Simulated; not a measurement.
# WBrCl3: one candidate of a structure search, part 2 of 2

Where does this trial cell of WBrCl3 go when cell and atoms are let free?

DFT PBE, scalar-relativistic, plane waves, PAW. The steps go on from the part before.

### Step 4. Final relaxation

The end of the coarse run is made exact in the group found at a tolerance of 0.06 Å and reduced to its primitive cell.

Input file input.yaml:

```yaml
crystal:
  lattice:
    - [5.3075868135, 0.0, 0.0]
    - [0.0, 5.3075868135, 0.0]
    - [0.0, 0.0, 5.3075868135]
  atoms:
    - { symbol: W, position: [0.0, 0.0, 0.0], spin: 4.74 }
    - { symbol: Br, position: [0.5, 0.5, 0.5], spin: 0.6 }
    - { symbol: Cl, position: [0.5, 0.5, 0.0], spin: 0.23 }
    - { symbol: Cl, position: [0.0, 0.5, 0.5], spin: 0.23 }
    - { symbol: Cl, position: [0.5, 0.0, 0.5], spin: 0.23 }
basis:
  ecutwfc: 420
kpoints:
  mp_grid: { grid: [8, 8, 8] }
hamiltonian:
  xc: pbe
scf:
  occupations: { method: gaussian, width: 0.1 }
output:
  forces: true
  stress: true
  eigenvalues: true
  populations: true
magnetization:
  spin_polarized: true
relax:
  adjacent_minimum: "off"
  f_tol: 0.01
  max_steps: 80
  cell: { stress_tol: 0.05 }
```

On the command line:

```
$ dft run input.yaml --threads 1 --pin off --max-ram 2560MiB --backend cpu --events-out ev --progress --plain --runs-dir out
```

Log:

```text
Warning: where an SCF of this run starts from atoms to list the orders of its open shells, W (site 0, from 0) starts with 4.00 μB on its 5d shell, in the place of the 4.74 μB that the deck gives it: its open shells can hold no more by Hund's first rule. To start from spheres of the given moment, type scf.initial_density.shell_occupations: []
Warning: RAYON_NUM_THREADS=1 ignored (pool sized by the plan → 1); use --threads N
Engine: dft, aarch64-unknown-linux-gnu
Pseudopotentials: kind: paw
Pseudopotential: W, paw, valence charge 14, recommended cutoff 420 eV (normal), W.paw
Pseudopotential: Br, paw, valence charge 7, recommended cutoff 420 eV (normal), Br.paw
Pseudopotential: Cl, paw, valence charge 7, recommended cutoff 420 eV (normal), Cl.paw
Functional definition: PBE
  parameter kappa = 0.804
  parameter beta = 0.06672455060314922
  exchange = pbe_x(kappa = kappa, mu = beta*pi^2/3)
  correlation = pbe_c(beta = beta)
Crystal: 5 atoms, lattice volume = 149.517 Å³
Basis set: ecut = 420 eV, 2945 PW (Γ), exchange–correlation on 72×72×72 points (8 copies of the dense FFT grid, shifted against one another)
Bands: 30, of which v1, the nominal top of the filled ones, is band 21 counted from 1 (20 counted from 0)
Symmetry: 48 space group operations
Space group: Pm-3m (ITA 221), of the structure as read, at distance tolerance 5.3e-5 Å
Magnetic group: BNS 221.92 (UNI 1594), of the structure as read, at distance tolerance 5.3e-5 Å
k-points: 35 of 512
Non-local potential: W, projectors of the file, l = 0: 3, l = 1: 2, l = 2: 2, l = 3: 1
Non-local potential: Br, projectors of the file, l = 0: 2, l = 1: 2, l = 2: 2
Non-local potential: Cl, projectors of the file, l = 0: 2, l = 1: 2, l = 2: 2
PAW form: soft (Blöchl's): semilocal exchange-correlation on the pseudo side does not see the compensation charge
PAW one-centre angular grid: W, 590 points (default); XC on 64 Gauss nodes
PAW one-centre angular grid: Br, 110 points (default); XC on 64 Gauss nodes
PAW one-centre angular grid: Cl, 110 points (default); XC on 64 Gauss nodes
Initial density: superposition of atomic densities (chi_scale 0.1, normalization cell, long waves kept (reshape's long-wave potential 0.03 eV rms))
Starting moments: Σ|m| = 6.03 μB on 5 of 5 sites
Initial wavefunctions: pseudopotential atomic-orbital guess
Functional: x = pbe(κ = 0.804, μ = 0.2195149727645171), c = pbe(β = 0.06672455060314922)
SCF iter   1: F=—  HF=-16398.295215 eV  |F-HF|=—  |Δ(HF+E_count)|=         —  Δρ=2.47e-2 (↑2.47e-2 ↓1.39e-2)  dr2=3.27e0  dr2_m=1.77e-1  M=5.691 μB ∫|m|=5.692 μB  β_m=0.30  ethr=3.10e-3  ⟨swp⟩=6.4  Hψ=9590  notcnv=0
Mixer restart at iter 1: flushing history
preconditioner: auto → Kerker (q_TF=auto, 2.208 Å⁻¹)  [metal: Δε(μ)=0.006 eV  Ē_g=8.540 eV  σ=0.100 eV  W_gap=0.03  n_scr=26 (ndim 8)  ℏωp=17.7 eV  f_vac=0.005  D(μ)=9.92/eV (n_scr^D=92)]
spin=Collinear: Kerker preconditioning applied to the charge; magnetization (m = ρ↑ − ρ↓) channel mixes plain (no charge-response kernel on spin).
SCF iter   2: F=—  HF=-16398.815405 eV  |F-HF|=—  |Δ(HF+E_count)|=   5.20e-1  Δρ=1.82e-2 (↑1.82e-2 ↓1.08e-2)  dr2=2.14e0  dr2_m=9.14e-2  M=5.742 μB ∫|m|=5.743 μB  β_m=0.65  ethr=3.10e-3  ⟨swp⟩=1.6  Hψ=2894  notcnv=0  defer=130
SCF iter   3: F=—  HF=-16398.928692 eV  |F-HF|=—  |Δ(HF+E_count)|=   1.13e-1  Δρ=6.95e-3 (↑6.95e-3 ↓4.57e-3)  dr2=8.92e-2  dr2_m=2.65e-2  M=5.397 μB ∫|m|=5.403 μB  β_m=0.82  ethr=3.10e-3  ⟨swp⟩=2.6  Hψ=3873  notcnv=0  defer=158
SCF iter   4: F=—  HF=-16399.150596 eV  |F-HF|=—  |Δ(HF+E_count)|=         —  Δρ=3.36e-3 (↑2.70e-3 ↓3.36e-3)  dr2=6.35e-2  dr2_m=7.85e-3  M=5.044 μB ∫|m|=5.058 μB  β_m=0.82  ethr=2.12e-4  ⟨swp⟩=2.1  Hψ=4519  notcnv=0  defer=160
Mixer restart at iter 4: flushing history
SCF iter   5: F=—  HF=-16399.164187 eV  |F-HF|=—  |Δ(HF+E_count)|=   1.36e-2  Δρ=1.97e-3 (↑1.42e-3 ↓1.97e-3)  dr2=2.02e-2  dr2_m=2.77e-3  M=4.950 μB ∫|m|=4.970 μB  β_m=0.91  ethr=1.51e-4  ⟨swp⟩=2.0  Hψ=2520  notcnv=0  defer=160
SCF iter   6: F=—  HF=-16399.161113 eV  |F-HF|=—  |Δ(HF+E_count)|=   3.07e-3  Δρ=2.03e-3 (↑2.03e-3 ↓2.93e-4)  dr2=1.58e-2  dr2_m=1.48e-3  M=4.917 μB ∫|m|=4.951 μB  β_m=0.96  ethr=4.82e-5  ⟨swp⟩=2.5  Hψ=3496  notcnv=0  defer=160
SCF iter   7: F=—  HF=-16399.166202 eV  |F-HF|=—  |Δ(HF+E_count)|=   5.09e-3  Δρ=1.07e-3 (↑1.07e-3 ↓5.63e-4)  dr2=2.49e-3  dr2_m=7.98e-4  M=4.835 μB ∫|m|=4.968 μB  β_m=0.97  ethr=3.75e-5  ⟨swp⟩=1.6  Hψ=2269  notcnv=0  defer=160
SCF iter   8: F=—  HF=-16399.167650 eV  |F-HF|=—  |Δ(HF+E_count)|=   1.45e-3  Δρ=7.19e-4 (↑7.19e-4 ↓7.09e-4)  dr2=7.91e-5  dr2_m=6.86e-4  M=4.619 μB ∫|m|=5.153 μB  β_m=0.99  ethr=5.94e-6  ⟨swp⟩=2.0  Hψ=3315  notcnv=0  defer=160
SCF iter   9: F=—  HF=-16399.168038 eV  |F-HF|=—  |Δ(HF+E_count)|=   3.88e-4  Δρ=1.32e-4 (↑1.32e-4 ↓7.77e-5)  dr2=1.21e-4  dr2_m=4.30e-6  M=4.480 μB ∫|m|=5.295 μB  β_m=0.99  ethr=1.88e-7  ⟨swp⟩=3.1  Hψ=4312  notcnv=0  defer=160
SCF iter  10: F=—  HF=-16399.168086 eV  |F-HF|=—  |Δ(HF+E_count)|=   4.76e-5  Δρ=1.05e-4 (↑1.05e-4 ↓3.89e-5)  dr2=3.95e-5  dr2_m=6.03e-6  M=4.482 μB ∫|m|=5.292 μB  β_m=1.00  ethr=1.88e-7  ⟨swp⟩=2.1  Hψ=2992  notcnv=0  defer=160
SCF iter  11: F=—  HF=-16399.168082 eV  |F-HF|=—  |Δ(HF+E_count)|=   4.27e-6  Δρ=9.43e-5 (↑8.40e-5 ↓9.43e-5)  dr2=2.43e-6  dr2_m=1.07e-5  M=4.463 μB ∫|m|=5.308 μB  β_m=0.97  ethr=9.40e-8  ⟨swp⟩=2.0  Hψ=3187  notcnv=0  defer=160
SCF iter  12: F=—  HF=-16399.168082 eV  |F-HF|=—  |Δ(HF+E_count)|=   1.35e-7  Δρ=6.04e-5 (↑5.38e-5 ↓6.04e-5)  dr2=5.49e-7  dr2_m=4.45e-6  M=4.477 μB ∫|m|=5.292 μB  β_m=0.98  ethr=5.79e-9  ⟨swp⟩=3.0  Hψ=4074  notcnv=0  defer=160
SCF iter  13: F=—  HF=-16399.168082 eV  |F-HF|=—  |Δ(HF+E_count)|=   1.03e-7  Δρ=5.20e-6 (↑5.20e-6 ↓5.15e-6)  dr2=9.19e-8  dr2_m=2.99e-8  M=4.471 μB ∫|m|=5.299 μB  β_m=0.99  ethr=1.31e-9  ⟨swp⟩=3.1  Hψ=4093  notcnv=0  defer=160
SCF iter  14: F=—  HF=-16399.168082 eV  |F-HF|=—  |Δ(HF+E_count)|=   1.60e-8  Δρ=4.97e-6 (↑4.71e-6 ↓4.97e-6)  dr2=7.43e-9  dr2_m=3.13e-8  M=4.471 μB ∫|m|=5.299 μB  β_m=1.00  ethr=2.19e-10  ⟨swp⟩=2.1  Hψ=2775  notcnv=0  defer=160
SCF iter  15: F=-16399.168082 eV  HF=-16399.168082 eV  |F-HF|=1.42e-8  |Δ(HF+E_count)|=   5.71e-9  Δρ=1.46e-6 (↑1.46e-6 ↓4.20e-7)  dr2=1.63e-8  dr2_m=5.77e-10  M=4.471 μB ∫|m|=5.298 μB  ethr=1.77e-11  ⟨swp⟩=7.9  Hψ=9132  notcnv=0
SCF 1 converged in 15 iterations: F = -16399.168082 eV  dr2 = 1.63e-8
relax step   1: F+E_penalty+E_count = -16399.16808175 eV  Δ(F+E_penalty+E_count) = +0.000e0 eV  max|allowed force component| = 9.966e-30 eV/Å  Δτ_max = 0.0000 Å  P = -0.633 GPa  Ω = 149.517 Å³  (15 SCF iters, dr2 threshold 1.00e-7 eV, accepted)
[... 18 lines left out ...]
relax step   2: F+E_penalty+E_count = -16399.17460918 eV  Δ(F+E_penalty+E_count) = -6.527e-3 eV  max|allowed force component| = 2.630e-29 eV/Å  Δτ_max = 0.0000 Å  P = -0.261 GPa  Ω = 147.244 Å³  energy of the carried Pulay correction = +1.355e-4 eV  (8 SCF iters, dr2 threshold 5.00e-7 eV, accepted)
[... 14 lines left out ...]
relax step   3: F+E_penalty+E_count = -16399.17593252 eV  Δ(F+E_penalty+E_count) = -1.323e-3 eV  max|allowed force component| = 3.655e-30 eV/Å  Δτ_max = 0.0000 Å  P = +0.012 GPa  Ω = 145.686 Å³  energy of the carried Pulay correction = +2.296e-4 eV  (8 SCF iters, dr2 threshold 1.71e-7 eV, accepted)
[... 15 lines left out ...]
relax step   4: F+E_penalty+E_count = -16399.17569940 eV  Δ(F+E_penalty+E_count) = +2.331e-4 eV  max|allowed force component| = 5.759e-30 eV/Å  Δτ_max = 0.0000 Å  P = +0.012 GPa  Ω = 145.686 Å³  stress off target by 1.20e-2 GPa  SCF on the basis re-selected at this cell (its energy is not comparable with the rows above)  (9 SCF iters)
basis re-selected at this cell: Δ(F+E_penalty+E_count) = +2.331e-4 eV, ΔP = -0.000 GPa vs the last step (what re-selecting the basis moved, of the pressure what is left beyond the Pulay correction that the steps carried, after the strain that the cell walked since its last selection, with what the two solves' SCF thresholds leave and, on support functions, any second-order correction that the steps lacked; it is no measure of the basis error at this ecutwfc). This SCF's stress stands 1.20e-2 GPa from its target on what of the cell is left free (relax.cell.stress_tol is 5.00e-2 GPa) and its largest allowed force component is 5.76e-30 eV/Å (relax.f_tol is 1.00e-2 eV/Å): within both
SCF converged after 9 iterations
Magnetization: 4.5255 μB (23.2628 up, 18.7372 down)
Absolute magnetization: 5.2412 μB (∫|ρ↑−ρ↓|, with the PAW one-centre terms)
Spin contamination: 0.4290 ħ² per cell (⟨S²⟩ above its minimum at these occupations)
Per-site moments (μB) at R_I (Å): [(4.273176260076944, 1.5347885729303166), (-0.14985469389924796, 1.085259407606651), (-0.051617922843011074, 1.085259407606651), (-0.05161792284301118, 1.085259407606651), (-0.05161792284301118, 1.085259407606651)]
Free energy (F): -16399.175699 eV
Harris-Foulkes:  -16399.175699 eV  (|F-HF|=7.28e-12)
Internal energy: -16399.122581 eV  (E = F + TS)
E sigma→0 (E₀):  -16399.149140 eV
Entropy (-TS):   -0.053119 eV (-10.624 meV/atom)
Fermi energy:    4.169807 eV
--- Per-component energies (eV) ---
  E_band       = -386.128696
  E_kinetic    = 1056.779946
  E_local      = -2237.711656  (includes V_loc(G=0)·N_el)
  E_nonlocal   = 164.012465
  E_hartree    = 727.979787
  E_xc         = -842.801624
  E_vxc        = -695.598966  (∫ρ·V_xc dr)
  E_paw        = -12788.854308  (= ΣΔE_a)
  E_vpaw       = -129.570281  (= ΣTr[D̂ρ^β])
  E_aug_tail   = 0.000210  (compensation charges beyond the density's cutoff)
  E_ewald      = -2478.527401
  E_smearing   = -0.053119  (= −TS)
  E_closure    = 0.000000  (closes the sum)
  Σ components = -16399.175699   (vs F -16399.175699, Δ=0.00e0)
--- Forces (eV/Å), atoms counted from 1 ---
  atom   1  W      0.00000000    -0.00000000     0.00000000
  atom   2  Br    -0.00000000     0.00000000     0.00000000
  atom   3  Cl    -0.00000000    -0.00000000     0.00000000
  atom   4  Cl     0.00000000     0.00000000     0.00000000
  atom   5  Cl    -0.00000000    -0.00000000     0.00000000
  max |Σ_I F_I| component: 8.02e-30 eV/Å
--- Stress (GPa, compression-positive) ---
        0.012048       0.000000      -0.000000
        0.000000       0.012048       0.000000
       -0.000000       0.000000       0.012048
  P = ⅓ Tr σ = 0.0120 GPa (0.120 kbar)
--- Band table (eV; the first three rows and the last of 70) ---
  k-point 0 ↑: bands = ["-69.9055", "-34.4375", "-34.4375", "-34.4375", "-12.8258", "-10.3970", "-10.3970", "-9.1522", "-2.1458", "-2.1458", "-2.1458", "1.6361", "1.6361", "1.6361", "1.7226", "1.7226", "1.7226", "2.7140", "3.5906", "3.5906", "3.8108", "3.8108", "3.8108", "5.8210", "5.8210", "5.8210", "10.4206", "10.4206", "10.4206", "10.8302"]
[... 3 lines left out ...]
--- Relaxed structure (3 steps of the walk, 3 accepted, 1 SCFs on fresh bases) ---
  F+E_penalty+E_count = -16399.17569940 eV   max|allowed force component| = 5.759e-30 eV/Å   (the final SCF, on the basis selected at the relaxed cell)
  cell:  # Å, volume = 145.6863 Å³
    - [5.261863794456489, -1.0592614694129797e-33, 0.0]
    - [-1.0592614694129797e-33, 5.261863794456489, 3.209883240645393e-35]
    - [0.0, 3.209883240645393e-35, 5.261863794456489]
  atoms:
    - { symbol: W, position: [-6.047726308116226e-37, 4.913777625590233e-37, 1.5119315769836782e-37] }
    - { symbol: Br, position: [0.5, 0.5, 0.5] }
    - { symbol: Cl, position: [0.5, 0.5, -2.267897365668029e-37] }
    - { symbol: Cl, position: [1.511931576829811e-37, 0.5, 0.5] }
    - { symbol: Cl, position: [0.5, -7.559657891882499e-38, 0.5] }
--- Löwdin populations: 5 sites ---
  site symbol       q [e]    m [muB]
     0      W     13.2950     4.8853
     1     Br      6.5468    -0.1793
     2     Cl      7.3242    -0.0676
     3     Cl      7.3242    -0.0676
     4     Cl      7.3242    -0.0676
  spilling = 0.004420 (of n_electrons = 42.000000)
```

Wall time 84 s (1 thread of Arm Neoverse V2, shared host); peak memory 0.55 GiB.

The steps of the relaxation:

```csv
step,E - E(step 1) (eV/cell),largest force component (eV/Å),pressure (GPa),volume (Å³)
1,0.0000,0.0000,-0.63,149.52
2,-0.0065,0.0000,-0.26,147.24
3,-0.0079,0.0000,0.01,145.69
4,-0.0076,0.0000,0.01,145.69
```

Step 1 is the start. Step 4 repeats the geometry before it on a plane-wave basis chosen anew for that cell, so its energy need not be comparable with the rows above.

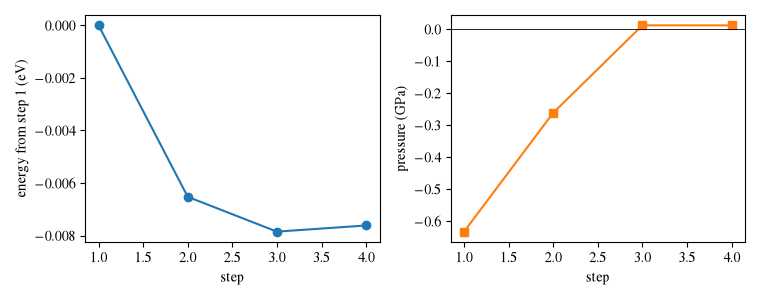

Energy and pressure along the relaxation.

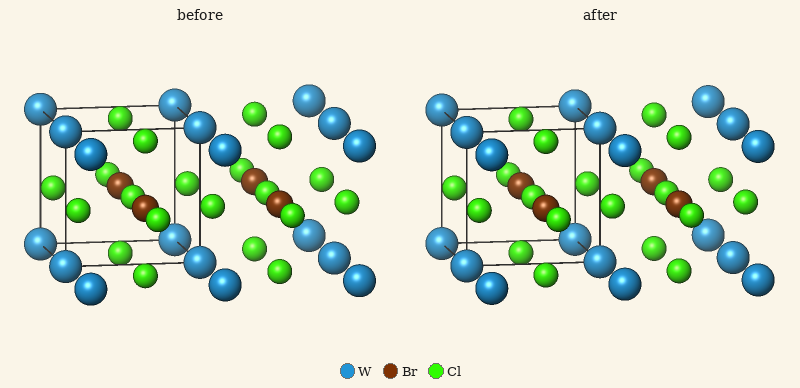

The structure before (left) and after (right) the relaxation, drawn at the same scale. The change is too small to see at this scale.

|  | before | after | change |
| --- | --- | --- | --- |
| a (Å) | 5.308 | 5.262 | -0.9 % |
| b (Å) | 5.308 | 5.262 | -0.9 % |
| c (Å) | 5.308 | 5.262 | -0.9 % |
| volume (Å³/atom) | 29.90 | 29.14 | -2.6 % |
| shortest distance (Å) | 2.654 | 2.631 | -0.9 % |
| space group (0.01 Å) | Pm-3m | Pm-3m | same |

Forces and stress were held to the start's 48 operations: a distortion of lower symmetry was not tested.

Site by site:

```tsv
atom	moment in the atom's sphere (μB)	Löwdin electrons
W1	4.27	13.29
Br2	-0.15	6.55
Cl3	-0.05	7.32
Cl4	-0.05	7.32
Cl5	-0.05	7.32
```

The Löwdin counts miss 0.19 of the 42 electrons, which the atomic orbitals do not span, so they are no charges.

### Step 5. What came out

The summary covers parts 1 to 2. Changes of volume or cell count from the first structure of part 1.

| quantity | value |
| --- | --- |
| symmetry at the end (tolerance 0.05 Å) | space group Pm-3m (No. 221) |
| conventional cell | a = 5.262 Å, b = 5.262 Å, c = 5.262 Å, α = 90.00°, β = 90.00°, γ = 90.00° |
| volume | 29.14 Å³/atom |
| energy over the elements (uncorrected; H, N, O, F and Cl as molecules) | +1.44 eV/atom |
| gap on the mesh | none (metal) |
| total moment | 4.53 μB/cell |

The space group Pm-3m (No. 221) is kept, and the volume per atom grows by 17.8 % from the first guess. The formation energy is positive, so the separate elements lie lower. No finished test with a distortion of lower symmetry is shown, so the end may be a saddle point. Spin-orbit coupling is left out for W. Other magnetic orders were not searched.
